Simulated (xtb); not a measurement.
# GeNH3F2 (SMILES [NH2][GeH]([F])[F]): GFN1-xTB

Aim: the energy change on altering one bond length of GeNH3F2 at GFN1-xTB, from 2 runs. 

Program for the calculation: xtb 6.7.1.

4 further runs of the same task are left out: 4 set aside as unsound or not needed.

## Step 1: The system as given

The species is GeNH3F2 (7 atoms), meant as a singlet with charge 0. As SMILES, `[NH2][GeH]([F])[F]`. Geometry: optimised at GFN2-xTB. This is one conformer, not always the lowest.

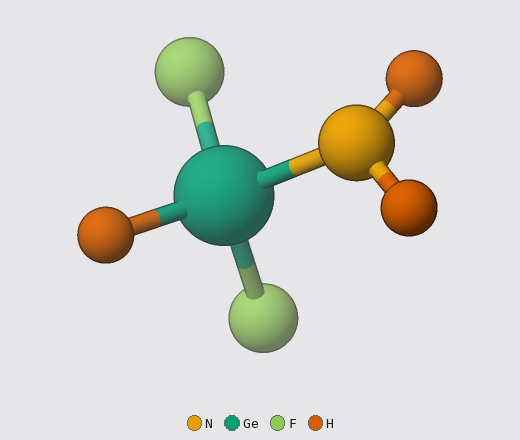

The structure, seen from a chosen angle (nitrogen amber, germanium teal, fluorine green, hydrogen orange).

## Step 2: Energy and gradient at GFN1-xTB

Contents of struc.xyz:

```xyz
7

N     -0.59510000     0.98508000    -0.02905000
Ge     0.50740000    -0.41541000    -0.12938000
F      1.17683000    -0.58092000     1.44581000
F     -0.34160000    -1.92205000    -0.34863000
H     -0.99784000     1.16973000     0.87982000
H     -1.29722000     1.10343000    -0.74425000
H      1.60883000    -0.40785000    -1.11992000
```

The run is started by

```
$ xtb struc.xyz --uhf 0 --grad --gfn 1 --json > struc.out 2> xtb.err
```

Log:

```text
* xtb version 6.7.1
[...]
          :  # basis functions                  28          :
[...]
          :  # electrons                        26          :
[...]
          :  Hamiltonian                  GFN1-xTB          :
[...]
          :  net charge                          0          :
          :  unpaired electrons                  0          :
[...]
   *** convergence criteria satisfied after 12 iterations ***
[...]
         ::                     SUMMARY                     ::
         :::::::::::::::::::::::::::::::::::::::::::::::::::::
         :: total energy             -16.821360960270 Eh    ::
         :: gradient norm              0.021663876973 Eh/a0 ::
         :: HOMO-LUMO gap              6.320977342803 eV    ::
         ::.................................................::
         :: SCC energy               -16.882940171434 Eh    ::
         :: -> electrostatic           0.072866437643 Eh    ::
         :: repulsion energy           0.063062642487 Eh    ::
         :: dispersion energy         -0.001483431324 Eh    ::
         :: halogen bond corr.         0.000000000000 Eh    ::
         :: add. restraining           0.000000000000 Eh    ::
         :: total charge              -0.000000000000 e     ::
         :::::::::::::::::::::::::::::::::::::::::::::::::::::
[...]
        13        2.0000           -0.4412288             -12.0064 (HOMO)
        14                         -0.2089371              -5.6855 (LUMO)
[...]
     #   Z sym  total        # sym  WBO       # sym  WBO       # sym  WBO
 ---------------------------------------------------------------------------
     1   7      3.158 --     2      1.170     6      0.922     5      0.908
     2  32      4.169 --     1      1.170     3      1.056     4      1.019
                             7      0.866
     3   9      1.186 --     2      1.056
     4   9      1.171 --     2      1.019
     5   1      0.950 --     1      0.908
     6   1      0.954 --     1      0.922
     7   1      1.004 --     2      0.866
 ---------------------------------------------------------------------------
[...]
          | TOTAL ENERGY              -16.821360960270 Eh   |
          | GRADIENT NORM               0.021663876973 Eh/α |
          | HOMO-LUMO GAP               6.320977342803 eV   |
           -------------------------------------------------
[...]
```

Standard error:

```text
normal termination of xtb
```

Run time: 0.017 s. Hardware: 1 thread of Arm Neoverse V2, shared host.

## Step 3: The distorted shape: energy and one-electron properties at GFN1-xTB

Contents of geom.xyz:

```xyz
7

N     -0.244043     0.925905     0.328547
Ge     0.858457    -0.474585     0.228217
F      1.527887    -0.640095     1.803407
F      0.009457    -1.981225     0.008967
H     -0.646783     1.110555     1.237417
H     -1.297220     1.103430    -0.744250
H      1.959887    -0.467025    -0.762323
```

The run is started by

```
$ xtb geom.xyz --vfukui --gfn 1 --molden -P 1 | tee xtb.out
```

Log:

```text
* xtb version 6.7.1
[...]
          :  # basis functions                  28          :
[...]
          :  # electrons                        26          :
[...]
          :  Hamiltonian                  GFN1-xTB          :
[...]
          :  net charge                          0          :
          :  unpaired electrons                  0          :
[...]
   *** convergence criteria satisfied after 12 iterations ***
[...]
         ::                     SUMMARY                     ::
         :::::::::::::::::::::::::::::::::::::::::::::::::::::
         :: total energy             -16.742633413735 Eh    ::
         :: gradient norm              0.135762497180 Eh/a0 ::
         :: HOMO-LUMO gap              4.567161527395 eV    ::
         ::.................................................::
         :: SCC energy               -16.785464879490 Eh    ::
         :: -> electrostatic           0.072548090001 Eh    ::
         :: repulsion energy           0.044488737128 Eh    ::
         :: dispersion energy         -0.001657271372 Eh    ::
         :: halogen bond corr.         0.000000000000 Eh    ::
         :: add. restraining           0.000000000000 Eh    ::
         :: total charge               0.000000000000 e     ::
         :::::::::::::::::::::::::::::::::::::::::::::::::::::
[...]
        13        2.0000           -0.4408040             -11.9949 (HOMO)
        14                         -0.2729639              -7.4277 (LUMO)
[...]
     #   Z sym  total        # sym  WBO       # sym  WBO       # sym  WBO
 ---------------------------------------------------------------------------
     1   7      3.104 --     2      1.191     5      0.908     6      0.859
     2  32      4.230 --     1      1.191     3      1.041     4      1.013
                             7      0.868
     3   9      1.175 --     2      1.041
     4   9      1.163 --     2      1.013
     5   1      0.955 --     1      0.908
     6   1      0.970 --     1      0.859
     7   1      1.005 --     2      0.868
 ---------------------------------------------------------------------------
[...]
          | TOTAL ENERGY              -16.742633413735 Eh   |
          | GRADIENT NORM               0.135762497180 Eh/α |
          | HOMO-LUMO GAP               4.567161527395 eV   |
           -------------------------------------------------
[...]
```

Standard error:

```text
normal termination of xtb
```

It took 0.025 s on 1 thread of Arm Neoverse V2, shared host.

Atomic charges (e):

```
atom  Mulliken
  N1    -0.415
 Ge2    +0.631
  F3    -0.308
  F4    -0.318
  H5    +0.230
  H6    +0.172
  H7    +0.008
```

## Step 4: Summary of results

Level: GFN1-xTB.

| quantity | value |
| --- | --- |
| first shape: total energy | -16.82136 Eh |
| first shape: dipole moment | 3.49 D |
| first shape: HOMO energy | -12.01 eV |
| first shape: LUMO energy | -5.69 eV |
| first shape: HOMO–LUMO gap | 6.32 eV |
| first shape: dispersion energy | -3.89 kJ/mol |
| first shape: largest force on an atom | 0.700 eV/Å |
| distorted shape: total energy | -16.74263 Eh |
| distorted shape: dipole moment | 3.22 D |
| distorted shape: HOMO energy | -11.99 eV |
| distorted shape: LUMO energy | -7.43 eV |
| distorted shape: HOMO–LUMO gap | 4.57 eV |
| distorted shape: dispersion energy | -4.35 kJ/mol |
| energy change with the N1–H6 bond stretched from 1.009 to 1.514 Å | 2.142 eV |

With the N1–H6 bond stretched from 1.009 to 1.514 Å the energy rises by 2.14 eV (207 kJ/mol). The first shape isn't relaxed at this level, so the change isn't measured from a minimum. The largest force (first shape) is 0.70 eV/Å: the shape isn't a stationary point for this species at this level. Mulliken charges (first shape) run from -0.47 on N1 to +0.64 on Ge2. Mulliken charges (distorted shape) run from -0.41 on N1 to +0.63 on Ge2.
